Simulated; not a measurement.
## CH7NSSi: molecular dynamics (part 1 of 3)

- system: CH7NSSi
- method: RKS PBE-D4/def2-SVP

It belongs to a series of runs on one base structure; here: dynamics from the highest image of the converged band. Figures and captions count atoms from 1; the log counts them from 0 in places.

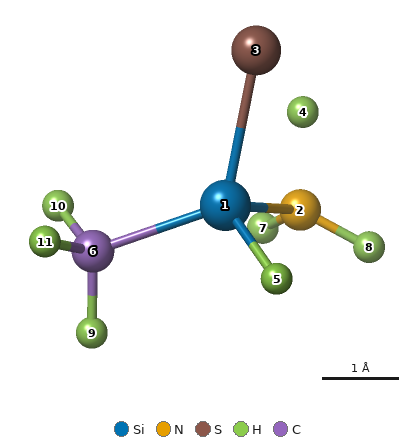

The structure as given in the input (ball-and-stick view, seen at a tilt; atoms are numbered from 1 in the order of the input).

Results in brief:

- outcome: finished
- mean temperature over the second half: 323 K
- trajectory: 200 steps, 100 fs
- ensemble: nve
- temperature in the input: 300.0 K
- time step: 0.5 fs
- potential energy (last step): −21335.2311 eV
- mean-field energy (last step): −21334.9911 eV
- largest force (length of the vector) (last step): 2.088 eV/Å
- hardware: 2 threads of Arm Neoverse V1, 24 GiB of memory available, shared host
- wall time: 5.9 min (CPU time 11 min)
- peak memory: 0.12 GiB

Remarks:

So short a trajectory is not equilibrated.

Input:
```yaml
crystal:
  periodic: [false, false, false]
  atoms:
    - { symbol: Si, position_ang: [-0.514353, 0.256969, -0.445068] }
    - { symbol: "N", position_ang: [1.306644, 0.724681, -0.357399] }
    - { symbol: S, position_ang: [-0.183686, -0.587969, -2.322743] }
    - { symbol: H, position_ang: [1.15977, 0.079408, -1.531942] }
    - { symbol: H, position_ang: [-1.2825, 1.549914, -0.330471] }
    - { symbol: C, position_ang: [-0.909436, -0.833687, 1.036595] }
    - { symbol: H, position_ang: [1.891267, 0.291141, 0.372082] }
    - { symbol: H, position_ang: [1.545973, 1.723729, -0.429729] }
    - { symbol: H, position_ang: [-0.825806, -0.276208, 1.992687] }
    - { symbol: H, position_ang: [-0.238721, -1.716158, 1.063152] }
    - { symbol: H, position_ang: [-1.949152, -1.211819, 0.952837] }
basis:
  gaussian: { orbitals: def2-SVP }
hamiltonian:
  xc: pbe
  dispersion: d4
md:
  timestep: 0.5
  n_steps: 200
  ensemble: nve
  temperature: 300.0
  initial_velocities: maxwell_boltzmann
  seed: 4871
```

Command:
```bash
dft run input.yaml --threads 2 --pin off --max-ram 3072MiB --backend cpu --events-out ev --progress --plain --runs-dir out
```

Log:
```
Engine: dft, aarch64-unknown-linux-gnu
Functional definition: PBE
  parameter kappa = 0.804
  parameter beta = 0.06672455060314922
  exchange = pbe_x(kappa = kappa, mu = beta*pi^2/3)
  correlation = pbe_c(beta = beta)
1137 factors; their error is unknown
mean field evaluation 1: about -21323.7575 eV, gradient 7.1e1 eV
mean field evaluation 2: about -21301.3785 eV, gradient 1.1e2 eV
mean field evaluation 4: about -21334.8561 eV, gradient 8.5e0 eV
mean field evaluation 8: about -21335.0662 eV, gradient 2.6e-1 eV
mean field evaluation 16: about -21334.9939 eV, gradient 2.5e-4 eV
mean field -21334.99392427 eV, -784.0465653388 hartree, gradient 6.9e-5 eV, S^2 0.000000; 0 other end points of the search recorded, 0 dependent functions left out
the calculation of the forces begins
reference -21334.99395858 eV, -784.0465665996 hartree; 25, 25 occupied and 74, 74 virtual orbitals, 1137 factors
md step     0: t =     0.00 fs  T =   300.0 K  F+E_penalty+E_count = -21335.23573411 eV  E_kin = 0.349002 eV  conserved = -21334.88673211 eV  (28 SCF iters)
these checks for a lower state are left out or cut short: starts, cluster_reference, orbital_swaps, neighbouring_geometries, increment
1137 factors; their error is unknown
mean field -21334.98457118 eV, -784.0462216188 hartree, gradient 2.2e-5 eV, S^2 0.000000; 0 other end points of the search recorded, 0 dependent functions left out
the calculation of the forces begins
reference -21334.98460546 eV, -784.0462228787 hartree; 25, 25 occupied and 74, 74 virtual orbitals, 1137 factors
md step     1: t =     0.50 fs  T =   292.0 K  F+E_penalty+E_count = -21335.22636034 eV  E_kin = 0.339738 eV  conserved = -21334.88662232 eV  (30 SCF iters)
[... from here on the SCF iterations and repeated set-up lines of each step are left out, up to the last step ...]
md step     2: t =     1.00 fs  T =   270.6 K  F+E_penalty+E_count = -21335.20087160 eV  E_kin = 0.314794 eV  conserved = -21334.88607750 eV  (30 SCF iters)
md step     3: t =     1.50 fs  T =   243.1 K  F+E_penalty+E_count = -21335.16810039 eV  E_kin = 0.282805 eV  conserved = -21334.88529555 eV  (30 SCF iters)
md step     4: t =     2.00 fs  T =   219.7 K  F+E_penalty+E_count = -21335.14025481 eV  E_kin = 0.255571 eV  conserved = -21334.88468366 eV  (30 SCF iters)
md step     5: t =     2.50 fs  T =   208.2 K  F+E_penalty+E_count = -21335.12674981 eV  E_kin = 0.242153 eV  conserved = -21334.88459707 eV  (31 SCF iters)
md step     6: t =     3.00 fs  T =   209.7 K  F+E_penalty+E_count = -21335.12896454 eV  E_kin = 0.243915 eV  conserved = -21334.88504929 eV  (30 SCF iters)
md step     7: t =     3.50 fs  T =   218.6 K  F+E_penalty+E_count = -21335.14002831 eV  E_kin = 0.254318 eV  conserved = -21334.88571044 eV  (31 SCF iters)
md step     8: t =     4.00 fs  T =   226.5 K  F+E_penalty+E_count = -21335.14966810 eV  E_kin = 0.263478 eV  conserved = -21334.88619051 eV  (30 SCF iters)
md step     9: t =     4.50 fs  T =   226.8 K  F+E_penalty+E_count = -21335.15011468 eV  E_kin = 0.263822 eV  conserved = -21334.88629249 eV  (31 SCF iters)
md step    10: t =     5.00 fs  T =   217.7 K  F+E_penalty+E_count = -21335.13930804 eV  E_kin = 0.253261 eV  conserved = -21334.88604669 eV  (30 SCF iters)
md step    11: t =     5.50 fs  T =   202.1 K  F+E_penalty+E_count = -21335.12068010 eV  E_kin = 0.235075 eV  conserved = -21334.88560492 eV  (31 SCF iters)
md step    12: t =     6.00 fs  T =   185.5 K  F+E_penalty+E_count = -21335.10093574 eV  E_kin = 0.215800 eV  conserved = -21334.88513618 eV  (31 SCF iters)
md step    13: t =     6.50 fs  T =   174.2 K  F+E_penalty+E_count = -21335.08741373 eV  E_kin = 0.202638 eV  conserved = -21334.88477536 eV  (31 SCF iters)
md step    14: t =     7.00 fs  T =   173.0 K  F+E_penalty+E_count = -21335.08589948 eV  E_kin = 0.201289 eV  conserved = -21334.88461035 eV  (30 SCF iters)
md step    15: t =     7.50 fs  T =   184.4 K  F+E_penalty+E_count = -21335.09917321 eV  E_kin = 0.214493 eV  conserved = -21334.88467990 eV  (30 SCF iters)
md step    16: t =     8.00 fs  T =   207.5 K  F+E_penalty+E_count = -21335.12634557 eV  E_kin = 0.241367 eV  conserved = -21334.88497811 eV  (31 SCF iters)
md step    17: t =     8.50 fs  T =   238.6 K  F+E_penalty+E_count = -21335.16297224 eV  E_kin = 0.277523 eV  conserved = -21334.88544881 eV  (31 SCF iters)
md step    18: t =     9.00 fs  T =   271.6 K  F+E_penalty+E_count = -21335.20199740 eV  E_kin = 0.316018 eV  conserved = -21334.88597979 eV  (29 SCF iters)
md step    19: t =     9.50 fs  T =   300.2 K  F+E_penalty+E_count = -21335.23558761 eV  E_kin = 0.349185 eV  conserved = -21334.88640241 eV  (31 SCF iters)
md step    20: t =    10.00 fs  T =   319.1 K  F+E_penalty+E_count = -21335.25777930 eV  E_kin = 0.371252 eV  conserved = -21334.88652715 eV  (31 SCF iters)
md step    21: t =    10.50 fs  T =   327.6 K  F+E_penalty+E_count = -21335.26731160 eV  E_kin = 0.381072 eV  conserved = -21334.88623989 eV  (31 SCF iters, 3 dispersion substeps)
md step    22: t =    11.00 fs  T =   329.6 K  F+E_penalty+E_count = -21335.26913160 eV  E_kin = 0.383493 eV  conserved = -21334.88563849 eV  (31 SCF iters, 3 dispersion substeps)
md step    23: t =    11.50 fs  T =   333.2 K  F+E_penalty+E_count = -21335.27268909 eV  E_kin = 0.387620 eV  conserved = -21334.88506891 eV  (31 SCF iters, 3 dispersion substeps)
md step    24: t =    12.00 fs  T =   345.3 K  F+E_penalty+E_count = -21335.28668661 eV  E_kin = 0.401757 eV  conserved = -21334.88492976 eV  (30 SCF iters, 3 dispersion substeps)
md step    25: t =    12.50 fs  T =   367.8 K  F+E_penalty+E_count = -21335.31324741 eV  E_kin = 0.427900 eV  conserved = -21334.88534780 eV  (30 SCF iters, 3 dispersion substeps)
md step    26: t =    13.00 fs  T =   395.4 K  F+E_penalty+E_count = -21335.34609727 eV  E_kin = 0.460034 eV  conserved = -21334.88606312 eV  (30 SCF iters, 3 dispersion substeps)
md step    27: t =    13.50 fs  T =   419.2 K  F+E_penalty+E_count = -21335.37435835 eV  E_kin = 0.487700 eV  conserved = -21334.88665845 eV  (30 SCF iters, 3 dispersion substeps)
md step    28: t =    14.00 fs  T =   431.4 K  F+E_penalty+E_count = -21335.38873918 eV  E_kin = 0.501871 eV  conserved = -21334.88686867 eV  (30 SCF iters, 3 dispersion substeps)
md step    29: t =    14.50 fs  T =   428.9 K  F+E_penalty+E_count = -21335.38567138 eV  E_kin = 0.498989 eV  conserved = -21334.88668229 eV  (30 SCF iters, 3 dispersion substeps)
md step    30: t =    15.00 fs  T =   413.9 K  F+E_penalty+E_count = -21335.36772011 eV  E_kin = 0.481472 eV  conserved = -21334.88624806 eV  (31 SCF iters, 3 dispersion substeps)
md step    31: t =    15.50 fs  T =   391.7 K  F+E_penalty+E_count = -21335.34146278 eV  E_kin = 0.455718 eV  conserved = -21334.88574462 eV  (32 SCF iters, 3 dispersion substeps)
md step    32: t =    16.00 fs  T =   369.1 K  F+E_penalty+E_count = -21335.31474300 eV  E_kin = 0.429434 eV  conserved = -21334.88530904 eV  (31 SCF iters, 3 dispersion substeps)
md step    33: t =    16.50 fs  T =   352.0 K  F+E_penalty+E_count = -21335.29446097 eV  E_kin = 0.409439 eV  conserved = -21334.88502217 eV  (31 SCF iters, 3 dispersion substeps)
md step    34: t =    17.00 fs  T =   344.1 K  F+E_penalty+E_count = -21335.28520275 eV  E_kin = 0.400280 eV  conserved = -21334.88492241 eV  (31 SCF iters, 3 dispersion substeps)
md step    35: t =    17.50 fs  T =   346.9 K  F+E_penalty+E_count = -21335.28856012 eV  E_kin = 0.403538 eV  conserved = -21334.88502177 eV  (31 SCF iters, 3 dispersion substeps)
md step    36: t =    18.00 fs  T =   359.0 K  F+E_penalty+E_count = -21335.30293146 eV  E_kin = 0.417621 eV  conserved = -21334.88531044 eV  (31 SCF iters, 3 dispersion substeps)
md step    37: t =    18.50 fs  T =   376.5 K  F+E_penalty+E_count = -21335.32375127 eV  E_kin = 0.438009 eV  conserved = -21334.88574185 eV  (29 SCF iters, 3 dispersion substeps)
md step    38: t =    19.00 fs  T =   393.8 K  F+E_penalty+E_count = -21335.34433649 eV  E_kin = 0.458125 eV  conserved = -21334.88621121 eV  (31 SCF iters, 3 dispersion substeps)
md step    39: t =    19.50 fs  T =   404.9 K  F+E_penalty+E_count = -21335.35764008 eV  E_kin = 0.471093 eV  conserved = -21334.88654698 eV  (30 SCF iters, 3 dispersion substeps)
md step    40: t =    20.00 fs  T =   406.1 K  F+E_penalty+E_count = -21335.35895332 eV  E_kin = 0.472400 eV  conserved = -21334.88655344 eV  (30 SCF iters, 3 dispersion substeps)
md step    41: t =    20.50 fs  T =   397.7 K  F+E_penalty+E_count = -21335.34880611 eV  E_kin = 0.462677 eV  conserved = -21334.88612907 eV  (31 SCF iters, 3 dispersion substeps)
md step    42: t =    21.00 fs  T =   385.8 K  F+E_penalty+E_count = -21335.33425532 eV  E_kin = 0.448844 eV  conserved = -21334.88541111 eV  (31 SCF iters, 3 dispersion substeps)
md step    43: t =    21.50 fs  T =   379.7 K  F+E_penalty+E_count = -21335.32654097 eV  E_kin = 0.441747 eV  conserved = -21334.88479422 eV  (31 SCF iters, 3 dispersion substeps)
md step    44: t =    22.00 fs  T =   387.1 K  F+E_penalty+E_count = -21335.33506887 eV  E_kin = 0.450369 eV  conserved = -21334.88469983 eV  (30 SCF iters, 3 dispersion substeps)
md step    45: t =    22.50 fs  T =   409.1 K  F+E_penalty+E_count = -21335.36119763 eV  E_kin = 0.475962 eV  conserved = -21334.88523562 eV  (31 SCF iters, 3 dispersion substeps)
md step    46: t =    23.00 fs  T =   438.9 K  F+E_penalty+E_count = -21335.39669463 eV  E_kin = 0.510606 eV  conserved = -21334.88608878 eV  (29 SCF iters, 3 dispersion substeps)
md step    47: t =    23.50 fs  T =   465.5 K  F+E_penalty+E_count = -21335.42834309 eV  E_kin = 0.541564 eV  conserved = -21334.88677884 eV  (30 SCF iters, 3 dispersion substeps)
md step    48: t =    24.00 fs  T =   479.7 K  F+E_penalty+E_count = -21335.44511117 eV  E_kin = 0.558109 eV  conserved = -21334.88700227 eV  (29 SCF iters, 3 dispersion substeps)
md step    49: t =    24.50 fs  T =   478.1 K  F+E_penalty+E_count = -21335.44290809 eV  E_kin = 0.556150 eV  conserved = -21334.88675851 eV  (31 SCF iters, 3 dispersion substeps)
md step    50: t =    25.00 fs  T =   463.0 K  F+E_penalty+E_count = -21335.42487783 eV  E_kin = 0.538630 eV  conserved = -21334.88624805 eV  (31 SCF iters, 3 dispersion substeps)
md step    51: t =    25.50 fs  T =   440.8 K  F+E_penalty+E_count = -21335.39854301 eV  E_kin = 0.512839 eV  conserved = -21334.88570376 eV  (31 SCF iters, 3 dispersion substeps)
md step    52: t =    26.00 fs  T =   418.6 K  F+E_penalty+E_count = -21335.37225410 eV  E_kin = 0.486969 eV  conserved = -21334.88528510 eV  (32 SCF iters, 3 dispersion substeps)
md step    53: t =    26.50 fs  T =   401.9 K  F+E_penalty+E_count = -21335.35261377 eV  E_kin = 0.467556 eV  conserved = -21334.88505782 eV  (31 SCF iters, 3 dispersion substeps)
md step    54: t =    27.00 fs  T =   393.9 K  F+E_penalty+E_count = -21335.34329232 eV  E_kin = 0.458266 eV  conserved = -21334.88502629 eV  (31 SCF iters, 3 dispersion substeps)
md step    55: t =    27.50 fs  T =   395.1 K  F+E_penalty+E_count = -21335.34484043 eV  E_kin = 0.459669 eV  conserved = -21334.88517124 eV  (31 SCF iters, 3 dispersion substeps)
md step    56: t =    28.00 fs  T =   403.6 K  F+E_penalty+E_count = -21335.35495511 eV  E_kin = 0.469487 eV  conserved = -21334.88546762 eV  (28 SCF iters, 3 dispersion substeps)
md step    57: t =    28.50 fs  T =   415.2 K  F+E_penalty+E_count = -21335.36893761 eV  E_kin = 0.483065 eV  conserved = -21334.88587215 eV  (30 SCF iters, 3 dispersion substeps)
md step    58: t =    29.00 fs  T =   424.8 K  F+E_penalty+E_count = -21335.38050437 eV  E_kin = 0.494212 eV  conserved = -21334.88629266 eV  (30 SCF iters, 3 dispersion substeps)
md step    59: t =    29.50 fs  T =   427.0 K  F+E_penalty+E_count = -21335.38335392 eV  E_kin = 0.496783 eV  conserved = -21334.88657106 eV  (30 SCF iters, 3 dispersion substeps)
md step    60: t =    30.00 fs  T =   418.7 K  F+E_penalty+E_count = -21335.37366313 eV  E_kin = 0.487143 eV  conserved = -21334.88651989 eV  (30 SCF iters, 3 dispersion substeps)
md step    61: t =    30.50 fs  T =   401.3 K  F+E_penalty+E_count = -21335.35283695 eV  E_kin = 0.466791 eV  conserved = -21334.88604643 eV  (30 SCF iters, 3 dispersion substeps)
md step    62: t =    31.00 fs  T =   381.1 K  F+E_penalty+E_count = -21335.32863773 eV  E_kin = 0.443331 eV  conserved = -21334.88530641 eV  (30 SCF iters, 3 dispersion substeps)
md step    63: t =    31.50 fs  T =   367.8 K  F+E_penalty+E_count = -21335.31255634 eV  E_kin = 0.427836 eV  conserved = -21334.88472029 eV  (30 SCF iters, 3 dispersion substeps)
md step    64: t =    32.00 fs  T =   368.5 K  F+E_penalty+E_count = -21335.31345546 eV  E_kin = 0.428742 eV  conserved = -21334.88471341 eV  (30 SCF iters, 3 dispersion substeps)
md step    65: t =    32.50 fs  T =   383.4 K  F+E_penalty+E_count = -21335.33137377 eV  E_kin = 0.446026 eV  conserved = -21334.88534781 eV  (30 SCF iters, 3 dispersion substeps)
md step    66: t =    33.00 fs  T =   404.4 K  F+E_penalty+E_count = -21335.35670134 eV  E_kin = 0.470467 eV  conserved = -21334.88623468 eV  (30 SCF iters, 3 dispersion substeps)
md step    67: t =    33.50 fs  T =   420.4 K  F+E_penalty+E_count = -21335.37590882 eV  E_kin = 0.489064 eV  conserved = -21334.88684456 eV  (30 SCF iters, 3 dispersion substeps)
md step    68: t =    34.00 fs  T =   423.4 K  F+E_penalty+E_count = -21335.37942486 eV  E_kin = 0.492536 eV  conserved = -21334.88688864 eV  (29 SCF iters, 3 dispersion substeps)
md step    69: t =    34.50 fs  T =   412.3 K  F+E_penalty+E_count = -21335.36611426 eV  E_kin = 0.479671 eV  conserved = -21334.88644354 eV  (29 SCF iters, 3 dispersion substeps)
md step    70: t =    35.00 fs  T =   392.5 K  F+E_penalty+E_count = -21335.34237703 eV  E_kin = 0.456575 eV  conserved = -21334.88580232 eV  (29 SCF iters, 3 dispersion substeps)
md step    71: t =    35.50 fs  T =   371.9 K  F+E_penalty+E_count = -21335.31785154 eV  E_kin = 0.432595 eV  conserved = -21334.88525615 eV  (29 SCF iters, 3 dispersion substeps)
md step    72: t =    36.00 fs  T =   357.6 K  F+E_penalty+E_count = -21335.30095513 eV  E_kin = 0.415993 eV  conserved = -21334.88496179 eV  (30 SCF iters, 3 dispersion substeps)
md step    73: t =    36.50 fs  T =   353.6 K  F+E_penalty+E_count = -21335.29633400 eV  E_kin = 0.411398 eV  conserved = -21334.88493610 eV  (31 SCF iters, 3 dispersion substeps)
md step    74: t =    37.00 fs  T =   360.4 K  F+E_penalty+E_count = -21335.30443491 eV  E_kin = 0.419312 eV  conserved = -21334.88512244 eV  (31 SCF iters, 3 dispersion substeps)
md step    75: t =    37.50 fs  T =   375.5 K  F+E_penalty+E_count = -21335.32230014 eV  E_kin = 0.436849 eV  conserved = -21334.88545095 eV  (28 SCF iters, 3 dispersion substeps)
md step    76: t =    38.00 fs  T =   394.4 K  F+E_penalty+E_count = -21335.34469284 eV  E_kin = 0.458838 eV  conserved = -21334.88585459 eV  (31 SCF iters, 3 dispersion substeps)
md step    77: t =    38.50 fs  T =   411.8 K  F+E_penalty+E_count = -21335.36526995 eV  E_kin = 0.479021 eV  conserved = -21334.88624877 eV  (31 SCF iters, 3 dispersion substeps)
md step    78: t =    39.00 fs  T =   422.5 K  F+E_penalty+E_count = -21335.37804719 eV  E_kin = 0.491541 eV  conserved = -21334.88650666 eV  (31 SCF iters, 3 dispersion substeps)
md step    79: t =    39.50 fs  T =   423.7 K  F+E_penalty+E_count = -21335.37941577 eV  E_kin = 0.492933 eV  conserved = -21334.88648272 eV  (31 SCF iters, 3 dispersion substeps)
md step    80: t =    40.00 fs  T =   416.2 K  F+E_penalty+E_count = -21335.37029753 eV  E_kin = 0.484195 eV  conserved = -21334.88610208 eV  (30 SCF iters, 3 dispersion substeps)
md step    81: t =    40.50 fs  T =   405.4 K  F+E_penalty+E_count = -21335.35705266 eV  E_kin = 0.471570 eV  conserved = -21334.88548216 eV  (31 SCF iters, 3 dispersion substeps)
md step    82: t =    41.00 fs  T =   399.3 K  F+E_penalty+E_count = -21335.34945289 eV  E_kin = 0.464501 eV  conserved = -21334.88495166 eV  (31 SCF iters, 3 dispersion substeps)
md step    83: t =    41.50 fs  T =   404.7 K  F+E_penalty+E_count = -21335.35564431 eV  E_kin = 0.470783 eV  conserved = -21334.88486098 eV  (30 SCF iters, 3 dispersion substeps)
md step    84: t =    42.00 fs  T =   422.6 K  F+E_penalty+E_count = -21335.37697293 eV  E_kin = 0.491674 eV  conserved = -21334.88529877 eV  (30 SCF iters, 3 dispersion substeps)
md step    85: t =    42.50 fs  T =   447.6 K  F+E_penalty+E_count = -21335.40671588 eV  E_kin = 0.520712 eV  conserved = -21334.88600393 eV  (30 SCF iters, 3 dispersion substeps)
```
